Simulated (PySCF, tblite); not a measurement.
**C7H12AlBr: geometry, infrared bands and NMR shifts**

Wanted: the infrared bands and NMR shifts of C7H12AlBr (`C=C[CH2][Al]([Br])[C](=C)CC`), by calculation.

Programs: tblite 0.8.0 and PySCF 2.14.0, with density-fitted response routines of our own. Each step states its level of theory. These are calculated values for one molecule in the gas phase, unless marked as measured. Atoms count from 0, in the outputs and in this text.

## (1) The starting structure

21 atoms, charge 0, multiplicity 1; geometry from: force field or distance geometry start.

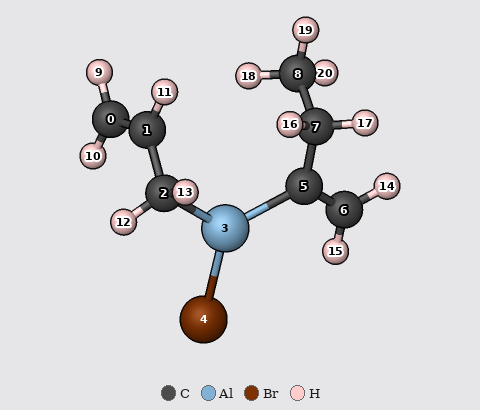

As it starts; carbon dark grey, aluminium light blue, bromine brown, hydrogen pink, atoms numbered; sticks join atoms by distance.

## (2) Geometry optimisation with GFN2-xTB

The job: settings as JSON, then the geometry in Å.

```
{"job": {"kind": "relax", "xc": "GFN2-xTB", "basis": "xTB"}, "charge": 0, "multiplicity": 1}
C      2.073900     2.042800     0.468400
C      1.021600     1.982800    -0.378300
C      1.077900     1.135200    -1.607700
Al     0.889500    -0.799000    -1.188400
Br     2.589800    -2.323900    -1.834600
C     -0.701600    -1.458300    -0.182800
C     -0.801200    -2.755200     0.114900
C     -1.729000    -0.466200     0.291500
C     -1.437500    -0.009300     1.711500
H      2.001900     2.663000     1.363200
H      2.972400     1.483900     0.274300
H      0.127900     2.550800    -0.149300
H      2.005900     1.322200    -2.160100
H      0.217300     1.409900    -2.266500
H     -1.652300    -3.121900     0.688800
H     -0.046800    -3.467000    -0.185800
H     -1.750100     0.414200    -0.385300
H     -2.747600    -0.937900     0.251600
H     -0.441300     0.473600     1.770200
H     -2.201200     0.738000     2.029600
H     -1.478500    -0.860700     2.415700
```

Command:

```console
$ OMP_NUM_THREADS=1 python probes_run.py task.json out
```

One launch serves the whole session: the jobs run in the order shown.

The log of the run:

```text
step      E/eV     max force
  0    -713.74395    1.812
  1    -713.84066    1.400
  2    -713.88611    0.596
  3    -713.90484    0.244
  4    -713.91145    0.330
  5    -713.91625    0.300
  6    -713.92106    0.165
  7    -713.92407    0.194
  8    -713.92724    0.176
  9    -713.92977    0.111
 10    -713.93163    0.095
 11    -713.93311    0.094
 12    -713.93481    0.097
 13    -713.93667    0.116
 14    -713.93818    0.106
 15    -713.93925    0.081
 16    -713.94016    0.073
 17    -713.94115    0.091
 18    -713.94205    0.076
 19    -713.94269    0.059
 20    -713.94315    0.055
 21    -713.94360    0.059
 22    -713.94410    0.071
 23    -713.94458    0.055
 24    -713.94498    0.049
 25    -713.94534    0.042
 26    -713.94571    0.046
 27    -713.94618    0.056
 28    -713.94677    0.062
 29    -713.94742    0.059
 30    -713.94800    0.047
 31    -713.94846    0.044
 32    -713.94887    0.049
 33    -713.94930    0.060
 34    -713.94975    0.058
 35    -713.95012    0.050
 36    -713.95040    0.045
 37    -713.95067    0.043
 38    -713.95100    0.045
 39    -713.95137    0.053
 40    -713.95171    0.043
 41    -713.95202    0.038
 42    -713.95236    0.050
 43    -713.95278    0.048
 44    -713.95326    0.054
 45    -713.95372    0.046
 46    -713.95410    0.038
 47    -713.95443    0.043
 48    -713.95477    0.050
 49    -713.95512    0.049
 50    -713.95547    0.042
 51    -713.95583    0.045
 52    -713.95620    0.055
 53    -713.95661    0.057
 54    -713.95707    0.057
 55    -713.95758    0.060
 56    -713.95814    0.063
 57    -713.95868    0.072
 58    -713.95917    0.061
 59    -713.95966    0.055
 60    -713.96026    0.059
 61    -713.96099    0.086
 62    -713.96187    0.097
 63    -713.96260    0.068
 64    -713.96317    0.051
 65    -713.96372    0.040
 66    -713.96431    0.074
 67    -713.96484    0.074
 68    -713.96539    0.052
 69    -713.96588    0.053
 70    -713.96664    0.056
 71    -713.96734    0.051
 72    -713.96797    0.045
 73    -713.96863    0.059
 74    -713.96957    0.074
 75    -713.97104    0.090
 76    -713.97305    0.102
 77    -713.97510    0.119
 78    -713.97578    0.137
 79    -713.97723    0.110
 80    -713.97845    0.108
 81    -713.97922    0.052
 82    -713.97978    0.049
 83    -713.98034    0.051
 84    -713.98058    0.036
 85    -713.98088    0.042
 86    -713.98117    0.043
 87    -713.98155    0.049
 88    -713.98200    0.053
 89    -713.98251    0.057
 90    -713.98300    0.052
 91    -713.98343    0.053
 92    -713.98389    0.057
 93    -713.98446    0.067
 94    -713.98503    0.039
 95    -713.98554    0.038
 96    -713.98603    0.040
 97    -713.98650    0.053
 98    -713.98710    0.096
 99    -713.98783    0.067
100    -713.98906    0.062
101    -713.98991    0.050
102    -713.99028    0.043
103    -713.99073    0.048
104    -713.99122    0.040
105    -713.99169    0.047
106    -713.99211    0.045
107    -713.99239    0.034
108    -713.99261    0.033
109    -713.99284    0.032
110    -713.99308    0.034
111    -713.99333    0.043
112    -713.99359    0.039
113    -713.99388    0.032
114    -713.99418    0.036
115    -713.99451    0.039
116    -713.99477    0.037
117    -713.99496    0.029
118    -713.99511    0.022
119    -713.99524    0.022
120    -713.99537    0.028
121    -713.99553    0.027
122    -713.99574    0.031
123    -713.99599    0.044
124    -713.99627    0.050
125    -713.99658    0.052
126    -713.99704    0.045
127    -713.99754    0.058
128    -713.99843    0.090
129    -713.99959    0.105
130    -714.00083    0.077
131    -714.00196    0.071
132    -714.00308    0.079
133    -714.00415    0.117
134    -714.00491    0.123
135    -714.00651    0.072
136    -714.00772    0.089
137    -714.00845    0.075
138    -714.00922    0.082
139    -714.00996    0.064
140    -714.01056    0.098
141    -714.01060    0.113
142    -714.01131    0.047
143    -714.01161    0.083
144    -714.01217    0.059
145    -714.01271    0.047
146    -714.01343    0.049
147    -714.01421    0.054
148    -714.01487    0.064
149    -714.01476    0.101
150    -714.01561    0.069
151    -714.01596    0.045
152    -714.01646    0.057
153    -714.01706    0.069
154    -714.01751    0.060
155    -714.01823    0.065
156    -714.01899    0.071
157    -714.01982    0.085
158    -714.02070    0.075
159    -714.02070    0.158
160    -714.02225    0.061
161    -714.02302    0.049
162    -714.02423    0.103
163    -714.02488    0.059
164    -714.02554    0.045
165    -714.02587    0.064
166    -714.02619    0.052
167    -714.02640    0.026
168    -714.02662    0.048
169    -714.02685    0.047
170    -714.02705    0.046
171    -714.02721    0.029
172    -714.02741    0.033
173    -714.02763    0.032
174    -714.02781    0.034
175    -714.02796    0.029
176    -714.02811    0.032
177    -714.02826    0.048
178    -714.02841    0.048
179    -714.02858    0.038
180    -714.02872    0.024
181    -714.02883    0.040
182    -714.02893    0.025
183    -714.02905    0.030
184    -714.02923    0.032
185    -714.02940    0.031
186    -714.02975    0.043
187    -714.03017    0.044
188    -714.03066    0.047
189    -714.03109    0.041
190    -714.03127    0.048
191    -714.03153    0.043
192    -714.03173    0.029
193    -714.03200    0.023
194    -714.03213    0.023
195    -714.03223    0.020
196    -714.03231    0.019
197    -714.03239    0.019
198    -714.03246    0.023
199    -714.03252    0.018
200    -714.03258    0.014
201    -714.03264    0.013
202    -714.03270    0.016
203    -714.03276    0.016
204    -714.03283    0.018
205    -714.03290    0.018
206    -714.03298    0.025
207    -714.03307    0.025
208    -714.03318    0.032
209    -714.03331    0.036
210    -714.03345    0.028
211    -714.03355    0.018
212    -714.03362    0.017
213    -714.03367    0.020
214    -714.03372    0.022
215    -714.03377    0.023
216    -714.03383    0.020
217    -714.03389    0.017
218    -714.03394    0.021
219    -714.03400    0.019
220    -714.03405    0.015
221    -714.03409    0.013
222    -714.03412    0.011
223    -714.03414    0.011
224    -714.03416    0.011
225    -714.03418    0.008
```

Along the way: (not every step is listed)

```
step  energy from step 0 (eV)  largest force (eV/Å)
   0                   0.0000                1.8118
   1                  -0.0967                1.4002
   2                  -0.1422                0.5962
   3                  -0.1609                0.2439
   4                  -0.1675                0.3305
   5                  -0.1723                0.2995
   6                  -0.1771                0.1654
   7                  -0.1801                0.1937
   8                  -0.1833                0.1765
  29                  -0.2035                0.0592
  50                  -0.2115                0.0420
  71                  -0.2234                0.0510
  92                  -0.2399                0.0565
 113                  -0.2499                0.0320
 134                  -0.2610                0.1226
 155                  -0.2743                0.0654
 176                  -0.2842                0.0322
 197                  -0.2884                0.0194
 218                  -0.2900                0.0210
 220                  -0.2901                0.0146
 221                  -0.2901                0.0131
 222                  -0.2902                0.0106
 223                  -0.2902                0.0110
 224                  -0.2902                0.0109
 225                  -0.2902                0.0082
```

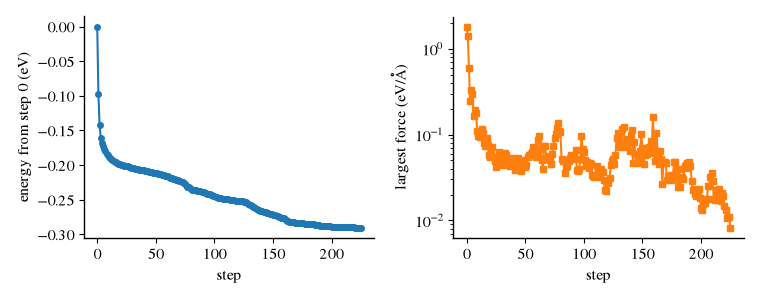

Energy and force, step by step.

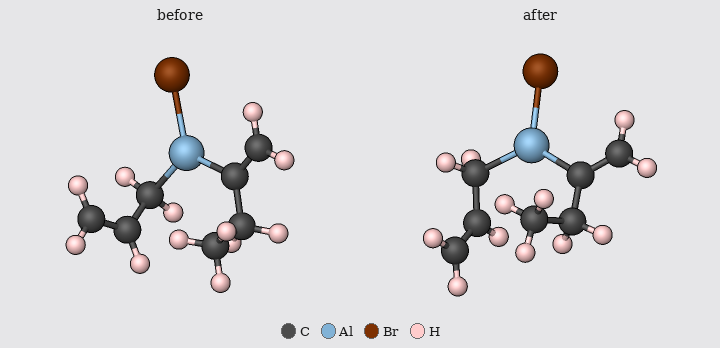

The geometry before (left) and after (right).

Distances of close pairs at the start and the end, largest changes first:

| bond | before (Å) | after (Å) | change (Å) |
| --- | --- | --- | --- |
| Al3–Br4 | 2.374 | 2.271 | -0.103 |
| C7–H17 | 1.123 | 1.093 | -0.030 |
| C2–Al3 | 1.988 | 2.016 | +0.028 |
| C0–C1 | 1.352 | 1.324 | -0.028 |
| C8–H19 | 1.115 | 1.087 | -0.028 |
| C8–H20 | 1.106 | 1.088 | -0.017 |
| C7–H16 | 1.111 | 1.094 | -0.016 |
| C2–H13 | 1.118 | 1.103 | -0.016 |

The end geometry stands in the next job.

## (3) Infrared spectrum with GFN2-xTB

The job: settings as JSON, then the geometry in Å.

```
{"job": {"kind": "ir", "xc": "GFN2-xTB", "basis": "xTB"}, "charge": 0, "multiplicity": 1}
C      0.890376     2.662144     0.282190
C      0.833048     1.965292    -0.842015
C      1.729890     0.829103    -1.190050
Al     0.827738    -0.970915    -1.083610
Br     1.889553    -2.641456    -2.195898
C     -0.896186    -1.423894    -0.210706
C     -1.466064    -2.603853    -0.459062
C     -1.493599    -0.434721     0.756994
C     -0.543356    -0.237391     1.932983
H      0.207774     3.468321     0.489143
H      1.627614     2.454989     1.041728
H      0.078983     2.208814    -1.582699
H      2.625453     0.850150    -0.550407
H      2.089957     0.944421    -2.225725
H     -2.398262    -2.916164    -0.005278
H     -1.015576    -3.318641    -1.136730
H     -1.630403     0.526086     0.251227
H     -2.468720    -0.778357     1.112335
H      0.442598     0.053715     1.558856
H     -0.902510     0.541414     2.601013
H     -0.437227    -1.162114     2.496700
```

The log of the run:

```text
mode    cm-1     km/mol
  1      27.5      1.02
  2      35.2      1.69
  3      62.3      1.49
  4      80.5      0.96
  5      85.5      6.22
  6     102.8      0.32
  7     109.0      1.21
  8     158.2      7.64
  9     165.7      6.59
 10     219.3      5.79
 11     260.4     14.60
 12     292.0      8.17
 13     392.4     13.04
 14     428.5     28.42
 15     450.9     22.30
 16     542.7     65.23
 17     593.4     64.16
 18     598.8     65.07
 19     672.0     56.52
 20     699.3      2.31
 21     824.4      6.26
 22     871.6     22.13
 23     898.7     10.71
 24     911.2     17.87
 25     942.4     12.29
 26    1004.6      8.79
 27    1010.3      2.79
 28    1019.5     20.84
 29    1066.5      5.75
 30    1081.9      1.35
 31    1094.1     72.31
 32    1166.2      7.52
 33    1183.9      2.13
 34    1235.3      1.35
 35    1296.5      7.54
 36    1303.5      3.10
 37    1402.3      1.64
 38    1405.6     12.12
 39    1407.8      4.66
 40    1433.5      1.18
 41    1470.0      1.37
 42    1482.5      2.79
 43    1492.9      2.45
 44    1634.6      0.28
 45    1692.6     36.89
 46    2832.5     28.84
 47    2864.2     22.66
 48    2939.3     15.49
 49    2950.0     31.52
 50    2959.8    100.64
 51    3023.4     34.26
 52    3026.2     28.17
 53    3027.7     37.74
 54    3036.6     31.41
 55    3042.9     79.66
 56    3090.8     28.24
 57    3122.8     48.73
```

Which atoms move in the most intense modes:

```csv
cm⁻¹,km/mol,atoms
543,65.2,"Al3 44 %, C2 12 %, H13 10 %"
593,64.2,"C2 26 %, H12 25 %, H13 21 %"
599,65.1,"Al3 26 %, H9 12 %, C5 11 %"
672,56.5,"C2 23 %, Al3 20 %, C1 12 %, H9 11 %"
1094,72.3,"H13 39 %, C2 30 %, H12 20 %"
2960,100.6,"H17 69 %, H18 20 %"
3043,79.7,"H14 53 %, H15 37 %"
3123,48.7,"H9 77 %, H10 13 %"
```

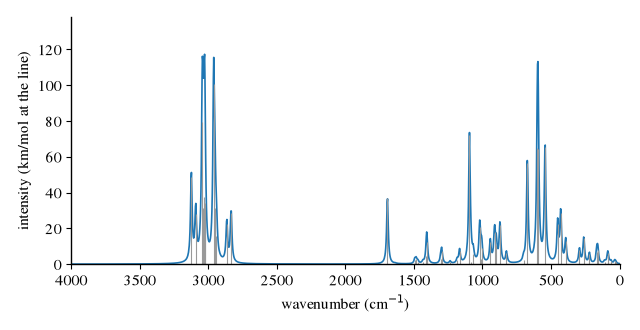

The infrared spectrum from these modes, unscaled. Lines are broadened to a width of 14 cm⁻¹ (Lorentzian).

## (4) Shielding tensors: PBE0/pcSseg-1

The job, as its differences from that of step 3:

```diff
@@ -1,2 +1,2 @@
-{"job": {"kind": "ir", "xc": "GFN2-xTB", "basis": "xTB"}, "charge": 0, "multiplicity": 1}
+{"job": {"kind": "nmr", "xc": "PBE0", "basis": "pcSseg-1"}, "charge": 0, "multiplicity": 1}
 C      0.890376     2.662144     0.282190
```

Method: GIAO PBE0/pcSseg-1 NMR shielding, non-relativistic, gas phase.

The log of the run:

```text
coarse grid: 79608 points
cycle   1  E = -3089.4326392572  dE = -4.603e-01  |g| = 8.434e-01  |ddm| = 4.139e+00
cycle   2  E = -3089.4228942437  dE =  9.745e-03  |g| = 6.452e-01  |ddm| = 1.051e+00
cycle   3  E = -3089.5131453591  dE = -9.025e-02  |g| = 1.555e-01  |ddm| = 7.159e-01
cycle   4  E = -3089.5192588369  dE = -6.113e-03  |g| = 4.106e-02  |ddm| = 1.734e-01
cycle   5  E = -3089.5195936981  dE = -3.349e-04  |g| = 1.898e-02  |ddm| = 4.909e-02
cycle   6  E = -3089.5196839768  dE = -9.028e-05  |g| = 1.851e-03  |ddm| = 1.587e-02
cycle   7  E = -3089.5196845182  dE = -5.414e-07  |g| = 1.198e-03  |ddm| = 2.522e-03
final grid: 167888 points
cycle   8  E = -3089.5196398652  dE =  4.067e-07  |g| = 1.851e-03  |ddm| = 3.365e-03
cycle   9  E = -3089.5196381765  dE =  1.689e-06  |g| = 3.134e-03  |ddm| = 4.016e-03
cycle  10  E = -3089.5196407427  dE = -2.566e-06  |g| = 2.457e-04  |ddm| = 2.593e-03
cycle  11  E = -3089.5196407582  dE = -1.544e-08  |g| = 2.214e-05  |ddm| = 2.356e-04
cycle  12  E = -3089.5196407583  dE = -1.055e-10  |g| = 1.034e-05  |ddm| = 2.729e-05
converged SCF energy = -3089.5196407583

GIAO shielding tensors (ppm)
atom      isotropic    diamagn.    paramagn.     s11        s22        s33       span
  0 C       68.163     254.672    -186.509    -43.413     90.781    157.120    200.533
  1 C       43.373     257.780    -214.407    -79.238     46.254    163.104    242.342
  2 C      155.539     251.758     -96.219    133.693    150.766    182.159     48.465
  3 Al     325.829     797.657    -471.829    252.834    343.599    381.054    128.219
  4 Br    2593.689    3126.393    -532.704   2183.018   2777.894   2820.156    637.137
  5 C       16.954     260.591    -243.637    -82.306    -16.699    149.868    232.173
  6 C       45.335     251.237    -205.902    -70.736     57.967    148.774    219.509
  7 C      149.242     247.417     -98.176    135.337    141.203    171.186     35.849
  8 C      165.067     250.583     -85.515    152.690    158.785    183.726     31.036
  9 H       26.588      30.244      -3.656     23.027     26.239     30.498      7.472
 10 H       26.326      31.885      -5.560     22.156     26.540     30.281      8.125
 11 H       25.368      32.428      -7.060     22.750     25.288     28.066      5.316
 12 H       29.458      30.919      -1.461     25.829     29.724     32.820      6.992
 13 H       29.478      28.973       0.505     24.868     29.622     33.943      9.075
 14 H       25.285      30.419      -5.134     22.264     24.735     28.856      6.592
 15 H       25.532      30.463      -4.931     22.347     23.999     30.251      7.905
 16 H       29.107      33.199      -4.092     26.141     28.072     33.108      6.967
 17 H       29.640      32.097      -2.457     25.846     28.264     34.811      8.965
 18 H       30.857      34.705      -3.848     27.092     29.802     35.677      8.585
 19 H       30.393      31.036      -0.643     26.331     27.313     37.535     11.204
 20 H       30.799      31.100      -0.301     27.348     28.784     36.264      8.916
```

Wall time 2.4 min (1 thread of Intel Xeon at 2.50GHz, shared host); peak memory 1.2 GiB.

Shifts follow as δ = σ(reference) − σ, with reference shieldings (ppm) from runs at the same level and on the same kind of geometry: 1H TMS 31.72, 13C TMS 186.9, 27Al AlH4- 490.0, 79Br HBr 2622. The references are single molecules in the gas phase. Shifts against hydride references such as AlH4− lie on their own scale. Atoms listed in one row are averaged.

| atoms | environment | σ (ppm) | δ (ppm) |
| --- | --- | --- | --- |
| C5 | fully substituted alkene carbon | 17.0 | 170.0 |
| C1 | alkene CH | 43.4 | 143.6 |
| C6 | terminal =CH2 carbon | 45.3 | 141.6 |
| C0 | terminal =CH2 carbon | 68.2 | 118.8 |
| C7 | allylic sp3 CH2 | 149.2 | 37.7 |
| C2 | allylic sp3 CH2 bonded to Al | 155.5 | 31.4 |
| C8 | methyl carbon | 165.1 | 21.9 |
| H14 | hydrogen on a terminal =CH2 carbon | 25.29 | 6.43 |
| H11 | hydrogen on an alkene CH | 25.37 | 6.35 |
| H15 | hydrogen on a terminal =CH2 carbon | 25.53 | 6.18 |
| H10 | hydrogen on a terminal =CH2 carbon | 26.33 | 5.39 |
| H9 | hydrogen on a terminal =CH2 carbon | 26.59 | 5.13 |
| H16, H17 | hydrogen on an allylic sp3 CH2 | 29.37 | 2.34 |
| H12, H13 | hydrogen on an allylic sp3 CH2 bonded to Al | 29.47 | 2.25 |
| H18, H19, H20 | hydrogen on a methyl carbon | 30.68 | 1.03 |
| Al3 | aluminium bonded to 2 C, Br | 325.8 | 164.1 |
| Br4 | bromine bonded to Al | 2594 | 28 |

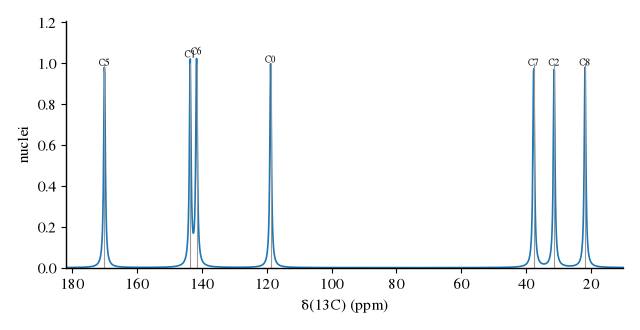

13C lines at the computed shifts, without couplings. Lines are broadened to a width of 0.59 ppm (Lorentzian).

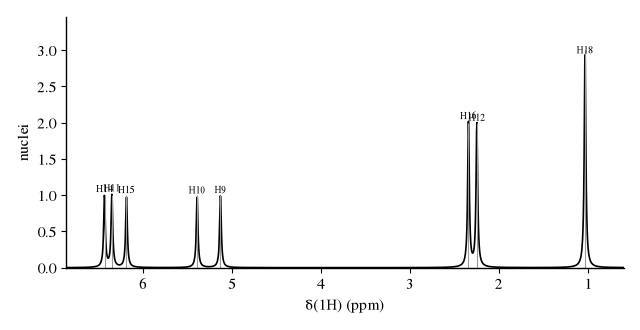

1H lines at the computed shifts, without couplings. Lines are broadened to a width of 0.02 ppm (Lorentzian).

Charges from the same density, by scheme (e):

```
atoms  Mulliken    IAO  Hirshfeld  ESP fit
   C0     -0.17  -0.35      -0.11    -0.72
   C1     -0.24  -0.12      -0.04     0.21
   C2     -0.56  -0.60      -0.21    -0.45
  Al3      1.03   0.87       0.50     0.65
  Br4     -0.41  -0.30      -0.19    -0.28
   C5     -0.61  -0.30      -0.14    -0.21
   C6     -0.07  -0.28      -0.10    -0.49
   C7     -0.14  -0.24      -0.07     0.27
   C8     -0.29  -0.40      -0.12    -0.33
```

Mulliken charges:

C0 -0.17; C1 -0.24; C2 -0.56; Al3 1.03; Br4 -0.41; C5 -0.61; C6 -0.07; C7 -0.14; C8 -0.29; H9 0.11; H10 0.11; H11 0.11; H12 0.15; H13 0.16; H14 0.10; H15 0.12; H16 0.13; H17 0.11; H18 0.11; H19 0.12; H20 0.12

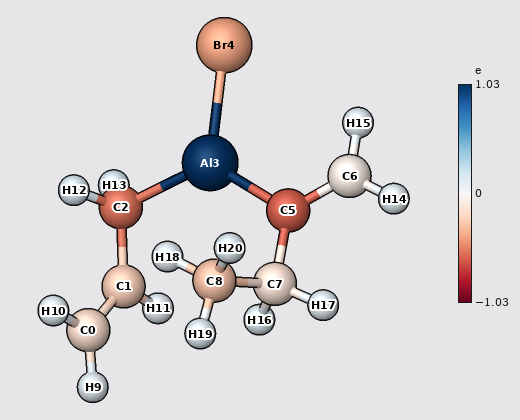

Mulliken charges, as colours on the atoms.

Mayer bond orders: C0–C1 1.96, C1–C2 1.04, C2–Al3 0.82, Al3–Br4 0.95, Al3–C5 0.84, C5–C6 1.96, C5–C7 0.99, C7–C8 1.04.

## (5) What came out

| quantity | value |
| --- | --- |
| strongest single infrared mode (GFN2-xTB) | 2960 cm⁻¹, 101 km/mol |
| zero-point energy (GFN2-xTB) | 103.3 kcal/mol |
| 13C shifts against TMS (PBE0/pcSseg-1) | 170.0, 143.6, 141.6, 118.8, 37.7, 31.4, 21.9 ppm |
| 1H shifts against TMS (PBE0/pcSseg-1, means over atoms taken as alike) | 6.43, 6.35, 6.18, 5.39, 5.13, 2.34, 2.25, 1.03 ppm |
| 27Al shifts against AlH4- (PBE0/pcSseg-1) | 164.1 ppm |
| 79Br shifts against HBr (PBE0/pcSseg-1) | 28 ppm |

Relaxing lowered the energy by 0.290 eV in 225 steps; the close pair that moved most is Al3–Br4, from 2.374 to 2.271 Å. All 57 modes are real, so the xTB geometry is a minimum. The strongest single mode, at 2960 cm⁻¹, moves mainly H17. Unscaled tight-binding wavenumbers are off by several per cent, some by more. Its intensities can rank the bands wrongly. At PBE0/pcSseg-1: The widest tensor belongs to Br4: span 637 ppm, with a paramagnetic part of -533 ppm. Spin-orbit coupling is left out, which matters for shieldings and couplings at and beside the heavy atoms.
